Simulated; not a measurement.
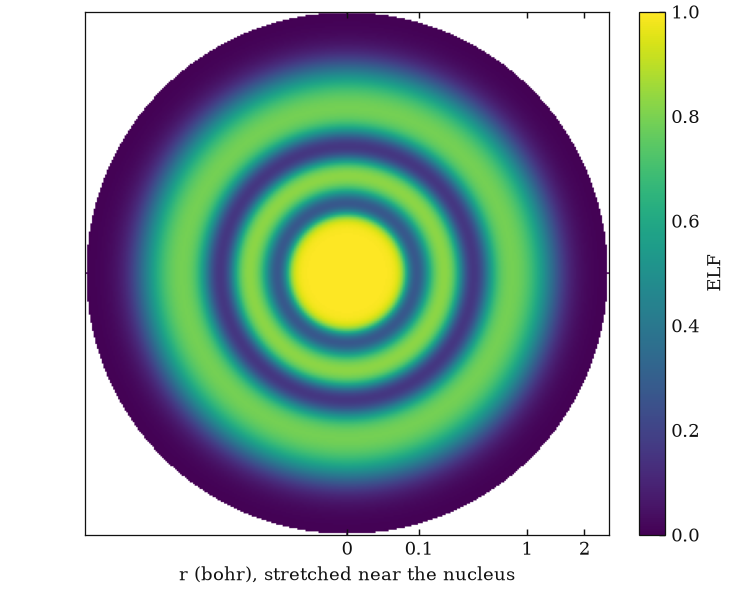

Fig. 1: The electron localisation function as a disc about the nucleus, with the radius drawn as r to the power 0.4. Rings of low ELF, its minima, lie near r = 0.094 and 0.42 bohr and part the shells. Its maxima away from the nucleus lie near 0.22 bohr (0.83) and 0.81 bohr (0.79).

# Run report: Fe⁴⁺, atomic calculation

- system: the iron ion Fe⁴⁺ in the configuration [Ne] 3s2 3p5.75 3d4.25.
- method: non-relativistic Kohn-Sham, TPSS, spin-unpolarised, spherical densities, point nucleus (the in-house radial solver)

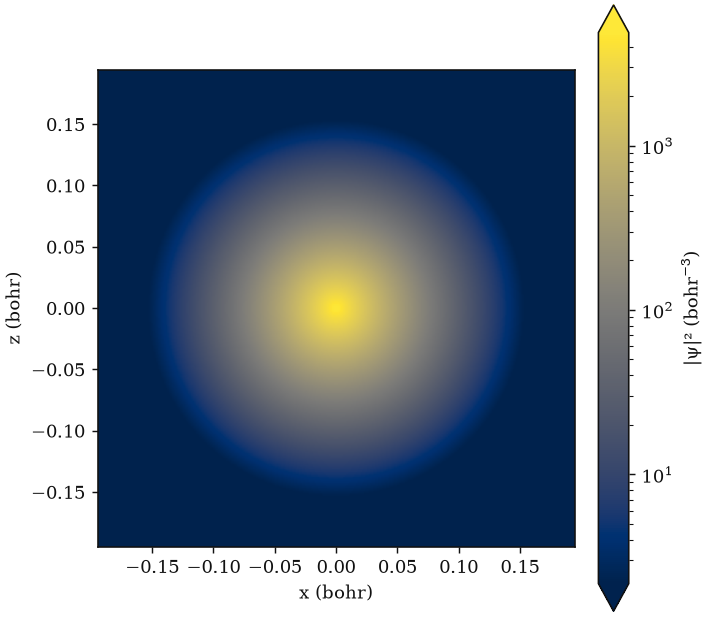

Fig. 2: One occupied orbital is shown. In the xz plane through the nucleus, the colour gives |ψ|² on a logarithmic scale. The radial function comes from the spherical calculation and is multiplied by a real spherical harmonic; the overall sign is chosen so that the largest lobe of P(r) is positive. It is 1s. It has no angular node and no radial node. The maximum of P² lies at 0.0390 bohr, ⟨r⟩ = 0.0591 bohr, 90 % of the charge lies within 0.105 bohr, and the eigenvalue is −7010 eV, with 2 electrons in the shell.

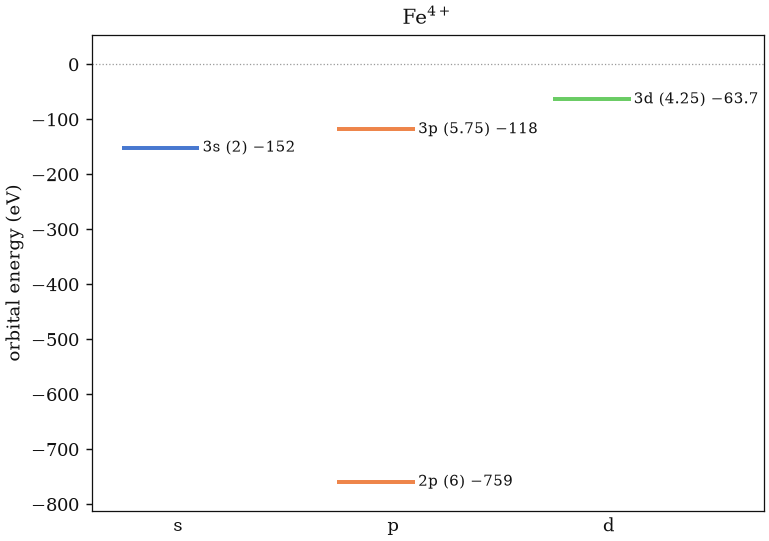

Fig. 3: The outer levels are drawn (occupations in brackets). The highest occupied level is 3d at −63.7 eV. From the top down the occupied levels run 3d (−63.7 eV), 3p (−118.2 eV), 3s (−151.5 eV), 2p (−759.2 eV).

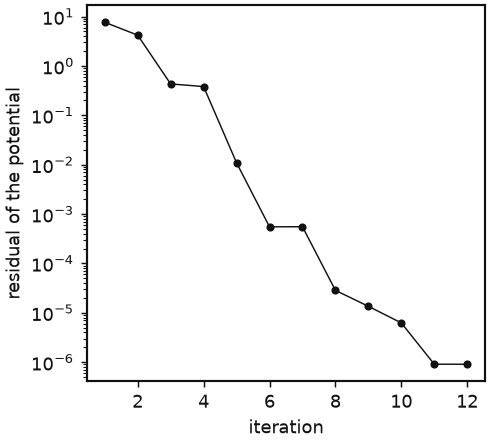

Fig. 4: Convergence: residual of the potential against the iteration. The residual falls almost steadily, with no more than small rises or pauses. It goes from 7.7 to 9.1×10⁻⁷ in 12 steps.

These pictures come from the run below.

Input file:
```
Z 26
configuration [Ne] 3s2 3p5.75 3d4.25
relativity non-relativistic
functional tpss,tpss
spin unpolarised
nucleus point
```

Energies in input and log are in hartree, lengths in bohr.

Launched within a batch (the task file carries these settings):
```bash
python <driver script> task.json out
```

Log:
```
1s      1   2.0000        -257.59810805
2s      1   2.0000         -32.02657193
2p      1   6.0000         -27.90052757
3s      1   2.0000          -5.56917636
3p      1   5.7500          -4.34232271
3d      1   4.2500          -2.34087505
Etot -1258.9503664601464
Ekin 1258.0531905693422
Encl -2946.833960740951
Eh 483.47799176193394
Exc -53.64758805047137
err 9.046889352716586e-07
it 12
```

Slater integrals of the outer shells (hartree):

```
 integral   value
F0(3d,3d)  0.9991
F2(3d,3d)  0.4762
F4(3d,3d)  0.2991
F0(3d,3p)  1.0365
F2(3d,3p)  0.5004
G1(3d,3p)  0.6153
G3(3d,3p)  0.3781
F0(3d,3s)  1.0536
```

Results in brief:

| quantity | value |
| --- | --- |
| outcome | converged |
| total energy | −1258.9504 hartree |
| kinetic energy | 1258.0532 hartree |
| electron–nucleus energy | −2946.8340 hartree |
| Hartree energy | 483.477992 hartree |
| exchange–correlation energy | −53.647588 hartree |
| radius at density 0.001 e/bohr³ | 2.51 bohr |
| SCF iterations | 12 |
| hardware | 1 thread of Arm Neoverse V2, 23 GiB of memory available, shared host |

Cost: the run behind this needed 0.07 s of wall time on one thread of Arm Neoverse V2. The machine was shared with other jobs.
